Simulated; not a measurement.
**CH4AlF: molecular dynamics (part 2 of 2)**

The same run, continued: CH4AlF; UKS PBE/6-31G. It belongs to a series of runs on one base structure; here: dynamics from the start.

Geometry of the input (Å):
```
Al -0.3928  -0.6425  -0.2550
F  -1.4562  -2.3007  -1.0351
H  -0.2911  -2.2832  -1.3870
C  0.3940  1.0429  0.5442
H  0.9551  0.8426  1.4668
H  1.1173  1.5062  -0.1375
H  -0.3264  1.8348  0.8037
```

## The program's output, continued
```
md step   116: t =    58.00 fs  T =  4528.9 K  F+E_penalty+E_count = -10406.73344738 eV  E_kin = 2.927001 eV  conserved = -10403.80644649 eV  (22 SCF iters)
md step   117: t =    58.50 fs  T =  4159.4 K  F+E_penalty+E_count = -10406.49279999 eV  E_kin = 2.688219 eV  conserved = -10403.80458080 eV  (23 SCF iters)
md step   118: t =    59.00 fs  T =  3804.0 K  F+E_penalty+E_count = -10406.26140490 eV  E_kin = 2.458510 eV  conserved = -10403.80289516 eV  (23 SCF iters)
md step   119: t =    59.50 fs  T =  3501.4 K  F+E_penalty+E_count = -10406.06453823 eV  E_kin = 2.262960 eV  conserved = -10403.80157869 eV  (23 SCF iters)
md step   120: t =    60.00 fs  T =  3280.3 K  F+E_penalty+E_count = -10405.92116215 eV  E_kin = 2.120067 eV  conserved = -10403.80109530 eV  (22 SCF iters)
md step   121: t =    60.50 fs  T =  3150.6 K  F+E_penalty+E_count = -10405.83791504 eV  E_kin = 2.036254 eV  conserved = -10403.80166093 eV  (24 SCF iters)
md step   122: t =    61.00 fs  T =  3099.7 K  F+E_penalty+E_count = -10405.80624971 eV  E_kin = 2.003314 eV  conserved = -10403.80293594 eV  (25 SCF iters)
md step   123: t =    61.50 fs  T =  3098.6 K  F+E_penalty+E_count = -10405.80692022 eV  E_kin = 2.002601 eV  conserved = -10403.80431962 eV  (25 SCF iters)
md step   124: t =    62.00 fs  T =  3114.4 K  F+E_penalty+E_count = -10405.81824839 eV  E_kin = 2.012842 eV  conserved = -10403.80540614 eV  (25 SCF iters)
md step   125: t =    62.50 fs  T =  3119.1 K  F+E_penalty+E_count = -10405.82204844 eV  E_kin = 2.015880 eV  conserved = -10403.80616820 eV  (27 SCF iters)
md step   126: t =    63.00 fs  T =  3091.4 K  F+E_penalty+E_count = -10405.80473202 eV  E_kin = 1.997980 eV  conserved = -10403.80675207 eV  (26 SCF iters)
md step   127: t =    63.50 fs  T =  3015.1 K  F+E_penalty+E_count = -10405.75585155 eV  E_kin = 1.948635 eV  conserved = -10403.80721650 eV  (26 SCF iters)
md step   128: t =    64.00 fs  T =  2878.6 K  F+E_penalty+E_count = -10405.66781333 eV  E_kin = 1.860452 eV  conserved = -10403.80736106 eV  (26 SCF iters)
md step   129: t =    64.50 fs  T =  2680.5 K  F+E_penalty+E_count = -10405.53919919 eV  E_kin = 1.732434 eV  conserved = -10403.80676566 eV  (26 SCF iters)
md step   130: t =    65.00 fs  T =  2437.5 K  F+E_penalty+E_count = -10405.38059717 eV  E_kin = 1.575364 eV  conserved = -10403.80523316 eV  (27 SCF iters)
md step   131: t =    65.50 fs  T =  2186.3 K  F+E_penalty+E_count = -10405.21640655 eV  E_kin = 1.413005 eV  conserved = -10403.80340161 eV  (26 SCF iters)
md step   132: t =    66.00 fs  T =  1968.1 K  F+E_penalty+E_count = -10405.07457249 eV  E_kin = 1.271952 eV  conserved = -10403.80262059 eV  (27 SCF iters)
md step   133: t =    66.50 fs  T =  1800.5 K  F+E_penalty+E_count = -10404.96724936 eV  E_kin = 1.163685 eV  conserved = -10403.80356483 eV  (26 SCF iters)
md step   134: t =    67.00 fs  T =  1665.8 K  F+E_penalty+E_count = -10404.88174720 eV  E_kin = 1.076579 eV  conserved = -10403.80516810 eV  (27 SCF iters)
md step   135: t =    67.50 fs  T =  1531.6 K  F+E_penalty+E_count = -10404.79555496 eV  E_kin = 0.989866 eV  conserved = -10403.80568895 eV  (26 SCF iters)
md step   136: t =    68.00 fs  T =  1386.5 K  F+E_penalty+E_count = -10404.70071639 eV  E_kin = 0.896077 eV  conserved = -10403.80463922 eV  (27 SCF iters)
md step   137: t =    68.50 fs  T =  1250.0 K  F+E_penalty+E_count = -10404.61104537 eV  E_kin = 0.807901 eV  conserved = -10403.80314393 eV  (28 SCF iters)
md step   138: t =    69.00 fs  T =  1151.4 K  F+E_penalty+E_count = -10404.54671327 eV  E_kin = 0.744172 eV  conserved = -10403.80254102 eV  (28 SCF iters)
md step   139: t =    69.50 fs  T =  1102.1 K  F+E_penalty+E_count = -10404.51533806 eV  E_kin = 0.712297 eV  conserved = -10403.80304089 eV  (29 SCF iters)
md step   140: t =    70.00 fs  T =  1090.2 K  F+E_penalty+E_count = -10404.50847579 eV  E_kin = 0.704613 eV  conserved = -10403.80386283 eV  (27 SCF iters)
md step   141: t =    70.50 fs  T =  1095.7 K  F+E_penalty+E_count = -10404.51240064 eV  E_kin = 0.708145 eV  conserved = -10403.80425578 eV  (29 SCF iters)
md step   142: t =    71.00 fs  T =  1106.7 K  F+E_penalty+E_count = -10404.51928798 eV  E_kin = 0.715242 eV  conserved = -10403.80404629 eV  (29 SCF iters)
md step   143: t =    71.50 fs  T =  1124.8 K  F+E_penalty+E_count = -10404.53044083 eV  E_kin = 0.726966 eV  conserved = -10403.80347522 eV  (28 SCF iters)
md step   144: t =    72.00 fs  T =  1160.9 K  F+E_penalty+E_count = -10404.55315508 eV  E_kin = 0.750284 eV  conserved = -10403.80287093 eV  (28 SCF iters)
md step   145: t =    72.50 fs  T =  1227.6 K  F+E_penalty+E_count = -10404.59584922 eV  E_kin = 0.793369 eV  conserved = -10403.80247994 eV  (29 SCF iters)
md step   146: t =    73.00 fs  T =  1333.3 K  F+E_penalty+E_count = -10404.66418207 eV  E_kin = 0.861739 eV  conserved = -10403.80244337 eV  (28 SCF iters)
md step   147: t =    73.50 fs  T =  1479.1 K  F+E_penalty+E_count = -10404.75876103 eV  E_kin = 0.955947 eV  conserved = -10403.80281396 eV  (28 SCF iters)
md step   148: t =    74.00 fs  T =  1656.8 K  F+E_penalty+E_count = -10404.87434823 eV  E_kin = 1.070805 eV  conserved = -10403.80354366 eV  (27 SCF iters)
md step   149: t =    74.50 fs  T =  1851.0 K  F+E_penalty+E_count = -10405.00076156 eV  E_kin = 1.196323 eV  conserved = -10403.80443885 eV  (27 SCF iters)
these checks for a lower state are left out or cut short: starts, cluster_reference, orbital_swaps, neighbouring_geometries, increment
513 factors; integrals over basis functions are off by at most 2.2e-4 eV
mean field evaluation 864: about -10405.1249 eV, gradient 9.4e-1 eV
mean field -10405.12602228 eV, -382.3813284710 hartree, gradient 2.5e-5 eV, S^2 0.000000; 0 other end points of the search recorded, 0 dependent functions left out
the calculation of the forces begins
reference -10405.12606046 eV, -382.3813298742 hartree; 16, 16 occupied and 23, 23 virtual orbitals, 513 factors
513 factors; integrals over basis functions are off by at most 2.2e-4 eV
mean field -10405.12602228 eV, -382.3813284710 hartree, gradient 2.5e-5 eV, S^2 0.000000; 1 other end points of the search recorded, 0 dependent functions left out
the calculation of the forces begins
reference -10405.12606046 eV, -382.3813298742 hartree; 16, 16 occupied and 23, 23 virtual orbitals, 513 factors
md step   150: t =    75.00 fs  T =  2043.8 K  F+E_penalty+E_count = -10405.12602228 eV  E_kin = 1.320880 eV  conserved = -10403.80514237 eV  (28 SCF iters)
```

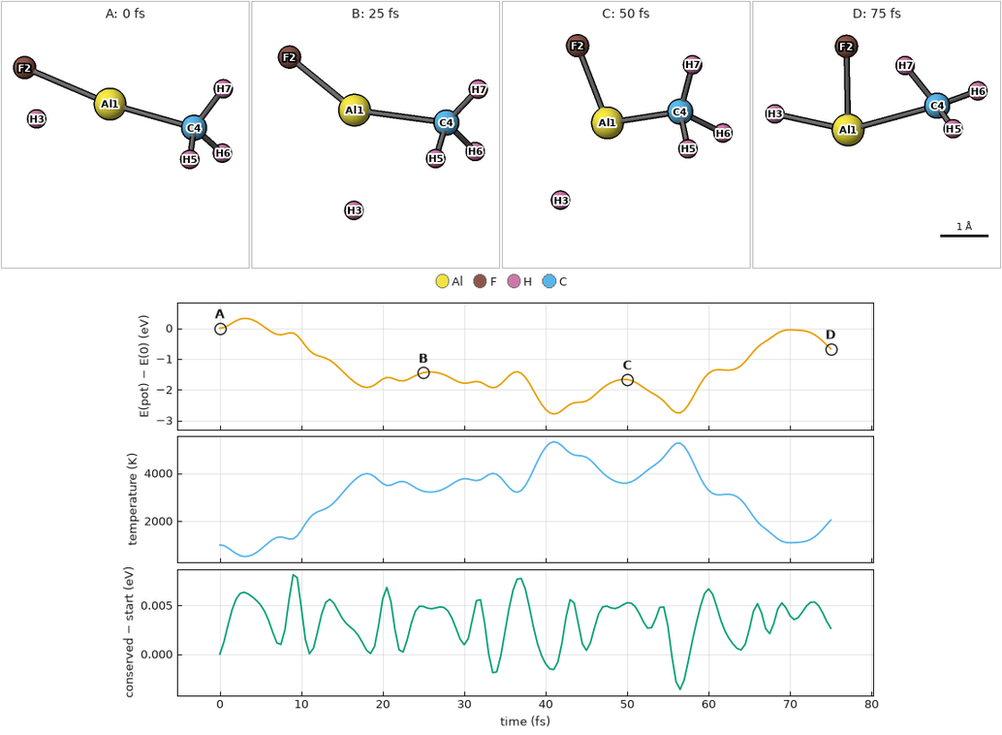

*Frames of the molecular dynamics (ball-and-stick, seen at a tilt) above the curves, on which the letters mark them.*

The trajectory kept here has 151 frames over 75 fs. The temperature starts at 1000 K, ranges from 515 to 5317 K and averages 3428 K over the second half. The potential energy ends 0.672 eV below its first value. The conserved quantity stays within 0.012 eV. After an unweighted best fit of the last frame on the first, the root-mean-square displacement is 0.98 Å, and F2 has moved furthest (1.94 Å).

```
Total energy: -10405.12606046 eV, -382.3813298742 hartree
Atom 0 at     0.279598    -1.120987    -0.582844 Å, force    -2.994852     0.036597    -0.090489 eV/Å
Atom 1 at    -1.562596    -1.292822    -0.526412 Å, force     0.377456    -1.500310    -0.850660 eV/Å
Atom 2 at     0.252923    -2.664268    -1.578813 Å, force     0.897578     1.344258     0.801784 eV/Å
Atom 3 at    -0.617532     0.694662     0.490083 Å, force     0.302522    -1.000315     4.013715 eV/Å
Atom 4 at    -0.394039     1.016132     1.656242 Å, force     0.335327    -0.520802    -2.797985 eV/Å
Atom 5 at    -0.869871     1.570482    -0.090712 Å, force     0.230915     0.397982    -0.663620 eV/Å
Atom 6 at    -1.474060    -0.060694     0.592085 Å, force     0.851054     1.242590    -0.412745 eV/Å
Dipole moment:     0.550386     0.147540     0.068621 e Å
```

## Trajectory as extended XYZ (Å, eV, eV/Å), 14 of the 151 frames kept, from step=0 to step=150
```
7
Properties=species:S:1:pos:R:3:forces:R:3 step=0 time_fs=0.0 energy=-10404.45409 temperature=1000.0
Al   -0.3928   -0.6425   -0.2550    1.4109  -0.4533  -0.6993
F    -1.4562   -2.3007   -1.0351   -0.0989  -0.0914  -0.0932
H    -0.2911   -2.2832   -1.3870   -0.5821   0.4428   0.5214
C     0.3940    1.0429    0.5442   -0.7507   0.4306   0.4840
H     0.9551    0.8426    1.4668    0.0867  -0.3752   0.3360
H     1.1173    1.5062   -0.1375    0.1476  -0.1439  -0.6045
H    -0.3264    1.8348    0.8037   -0.2135   0.1903   0.0557
7
Properties=species:S:1:pos:R:3:forces:R:3 step=12 time_fs=6.0 energy=-10404.51685 temperature=1102.4
Al   -0.3744   -0.6647   -0.2865    1.2043  -1.2824  -0.8211
F    -1.4840   -2.2940   -1.0244   -0.5707   0.9377   0.6268
H    -0.0931   -2.2255   -1.1988    0.4177   0.7319   0.3185
C     0.3782    1.0851    0.5759    0.8234  -0.2604   0.1082
H     1.0171    0.8266    1.4940   -0.7706  -0.0645  -0.8355
H     1.1680    1.4792   -0.2061   -1.6942  -0.3150   1.0513
H    -0.4181    1.7849    0.9205    0.5901   0.2527  -0.4482
7
Properties=species:S:1:pos:R:3:forces:R:3 step=23 time_fs=11.5 energy=-10405.28549 temperature=2287.3
Al   -0.3456   -0.6983   -0.3239   -0.7797  -0.7822  -0.0158
F    -1.5176   -2.2727   -1.0051   -0.4075   2.2308   1.0624
H     0.2251   -1.9893   -0.9407    2.0224  -0.4678  -0.3813
C     0.3588    1.1108    0.6148   -1.2018  -1.5023  -1.6817
H     0.9610    0.7603    1.4309    0.5946  -0.2777   0.7433
H     0.9702    1.4580   -0.2321    0.1502   0.3153   0.1288
H    -0.3866    1.8275    0.9234   -0.3782   0.4839   0.1443
7
Properties=species:S:1:pos:R:3:forces:R:3 step=35 time_fs=17.5 energy=-10406.35479 temperature=3942.7
Al   -0.3206   -0.7491   -0.3673    0.3023  -2.5307  -0.4567
F    -1.5581   -2.2108   -0.9657    1.2816   2.8727   1.1252
H     1.0976   -1.7567   -0.7183   -0.7958   1.0391   0.2694
C     0.2983    1.1006    0.6311    0.2573  -0.7817  -1.2602
H     0.9857    0.6526    1.4567   -0.9505   0.9540  -1.2333
H     0.8793    1.5413   -0.2700   -0.1921  -0.6973   1.3002
H    -0.3778    1.9342    0.9416    0.0973  -0.8560   0.2553
7
Properties=species:S:1:pos:R:3:forces:R:3 step=46 time_fs=23.0 energy=-10406.13388 temperature=3601.4
Al   -0.2963   -0.8191   -0.4105    1.6892  -0.7249   0.3987
F    -1.5770   -2.1097   -0.9121    1.5967   2.0544   0.7484
H     1.7588   -1.3396   -0.4803   -2.3090   0.2055  -0.1922
C     0.2273    1.0646    0.6158   -1.0829  -0.0985  -2.5417
H     0.8979    0.7030    1.3368    1.1561  -1.0437   1.5410
H     0.8734    1.5531   -0.1549   -0.2829  -0.3085  -0.0508
H    -0.3939    1.8523    1.0360   -0.7671  -0.0843   0.0966
7
Properties=species:S:1:pos:R:3:forces:R:3 step=58 time_fs=29.0 energy=-10406.16556 temperature=3652.2
Al   -0.2488   -0.9028   -0.4522    2.6703   2.2449   1.5288
F    -1.5721   -1.9654   -0.8412    0.4098   0.2498   0.0426
H     1.7636   -0.8292   -0.2873   -1.7916  -1.0766  -0.7487
C     0.1290    1.0069    0.5694    1.0579  -1.1243   0.7867
H     0.9043    0.5992    1.3818   -1.4689   0.2905  -1.3117
H     0.8530    1.5288   -0.1535   -1.1650  -0.3143   0.5019
H    -0.5784    1.6776    1.1286    0.2875  -0.2700  -0.7997
7
Properties=species:S:1:pos:R:3:forces:R:3 step=69 time_fs=34.5 energy=-10406.27116 temperature=3811.3
Al   -0.1778   -0.9557   -0.4741   -0.0175   3.7870   1.6533
F    -1.5609   -1.8282   -0.7752   -1.1357  -1.3056  -0.5288
H     1.2923   -0.6759   -0.3280    2.4769  -1.7304  -0.9133
C     0.0394    0.9206    0.5381   -1.7886  -0.3788  -2.5044
H     0.6788    0.4941    1.2466    1.5478  -0.7561   1.7486
H     0.6627    1.5382   -0.1673   -0.5147  -0.2950   0.3595
H    -0.7359    1.4781    1.0344   -0.5682   0.6788   0.1850
7
Properties=species:S:1:pos:R:3:forces:R:3 step=81 time_fs=40.5 energy=-10407.20615 temperature=5255.9
Al   -0.1010   -0.9690   -0.4779    1.6716   2.9682   0.9176
F    -1.5672   -1.6997   -0.7116   -1.5198  -1.6011  -0.5971
H     1.5305   -1.0299   -0.6715   -0.2972  -0.9811  -0.4041
C    -0.1006    0.7996    0.4797    0.6606  -0.6104   0.7761
H     0.6230    0.3443    1.3305   -1.0807   1.5869  -1.2666
H     0.4428    1.5306   -0.1910    0.1035  -0.6094   0.6833
H    -0.9652    1.3656    0.9181    0.4619  -0.7531  -0.1092
7
Properties=species:S:1:pos:R:3:forces:R:3 step=92 time_fs=46.0 energy=-10406.63472 temperature=4378.3
Al   -0.0230   -0.9517   -0.4726    1.7616  -1.1664  -1.2901
F    -1.5950   -1.6064   -0.6627   -0.1823  -0.9359  -0.4323
H     1.9477   -1.6110   -1.0961   -2.4207   0.5723   0.6792
C    -0.2262    0.6701    0.4363    1.0659   2.4415  -1.0768
H     0.4289    0.5352    1.2507    1.1555  -0.1123   2.0153
H     0.3233    1.4962   -0.1216   -0.5111  -0.5655   0.1259
H    -1.1378    1.1127    0.8045   -0.8689  -0.2337  -0.0213
7
Properties=species:S:1:pos:R:3:forces:R:3 step=104 time_fs=52.0 energy=-10406.38146 temperature=3987.3
Al    0.0829   -0.9473   -0.4818    0.0660  -4.0966  -2.1208
F    -1.6276   -1.5209   -0.6170    1.2994  -0.4086  -0.3940
H     1.6500   -2.0672   -1.3472   -1.8764   1.4335   1.0853
C    -0.3361    0.5801    0.4068    1.6038   4.0032   3.5979
H     0.2883    0.7820    1.4199   -1.3829  -0.8355  -1.5209
H     0.1514    1.4387   -0.1341   -0.9011   0.0084  -0.1742
H    -1.4375    0.7246    0.6366    1.1913  -0.1044  -0.4732
7
Properties=species:S:1:pos:R:3:forces:R:3 step=115 time_fs=57.5 energy=-10406.95441 temperature=4867.6
Al    0.1796   -0.9839   -0.5118   -3.4138  -0.5478   0.4366
F    -1.6388   -1.4498   -0.5816    1.4776  -0.3118  -0.4286
H     0.8584   -2.1016   -1.2834    1.1859  -0.6751  -0.5833
C    -0.4035    0.5794    0.4487   -0.1546   1.4237  -3.6178
H    -0.0785    0.8313    1.3847    0.9803   0.7360   2.8792
H    -0.2285    1.4726   -0.2607   -0.1728  -0.7189   0.9294
H    -1.4736    0.3238    0.3684    0.0975   0.0938   0.3846
7
Properties=species:S:1:pos:R:3:forces:R:3 step=127 time_fs=63.5 energy=-10405.75585 temperature=3015.1
Al    0.2490   -1.0288   -0.5386   -2.5738  -0.3826   0.2002
F    -1.6270   -1.3786   -0.5505    0.7700  -0.8050  -0.6135
H     0.2693   -2.4181   -1.4285    1.0740   0.3310   0.1074
C    -0.4782    0.6145    0.4630   -0.3806   0.6192   1.1314
H    -0.3874    0.9294    1.6197    0.2181  -0.7297  -2.6623
H    -0.5916    1.4847   -0.2390    0.6176  -0.0821   0.6488
H    -1.4025   -0.0290    0.2183    0.2748   1.0493   1.1880
7
Properties=species:S:1:pos:R:3:forces:R:3 step=138 time_fs=69.0 energy=-10404.54671 temperature=1151.4
Al    0.2797   -1.0673   -0.5563   -2.7276  -1.0332  -0.6570
F    -1.6024   -1.3261   -0.5319    0.7940  -1.3903  -0.8648
H     0.1158   -2.8026   -1.6597    0.9132   1.7679   1.0590
C    -0.5483    0.6506    0.4840    0.4405   0.6941  -3.5187
H    -0.5586    0.9154    1.4594    1.2594   1.0500   3.7995
H    -0.8239    1.5679   -0.1310    0.7784  -1.0104   0.1805
H    -1.2977   -0.1038    0.3760   -1.4578  -0.0781   0.0014
7
Properties=species:S:1:pos:R:3:forces:R:3 step=150 time_fs=75.0 energy=-10405.12602 temperature=2043.8
Al    0.2796   -1.1210   -0.5828   -2.9949   0.0366  -0.0905
F    -1.5626   -1.2928   -0.5264    0.3775  -1.5003  -0.8507
H     0.2529   -2.6643   -1.5788    0.8976   1.3443   0.8018
C    -0.6175    0.6947    0.4901    0.3025  -1.0003   4.0137
H    -0.3940    1.0161    1.6562    0.3353  -0.5208  -2.7980
H    -0.8699    1.5705   -0.0907    0.2309   0.3980  -0.6636
H    -1.4741   -0.0607    0.5921    0.8511   1.2426  -0.4127
```

## Key numbers

| quantity | value |
| --- | --- |
| outcome | finished |
| mean temperature over the second half | 3428 K |
| trajectory | 150 steps, 75 fs |
| ensemble | nve |
| temperature in the input | 1000.0 K |
| time step | 0.5 fs |
| potential energy (last step) | −10405.1261 eV |
| mean-field energy (last step) | −10405.1261 eV |
| largest force (length of the vector) (last step) | 4.148 eV/Å |
| wall time | 4.2 min |
| peak memory | 0.1 GiB |

## Remarks

So short a trajectory is not equilibrated.

Hardware used: one thread of Arm Neoverse V1. The host was shared, and the program was a development build.
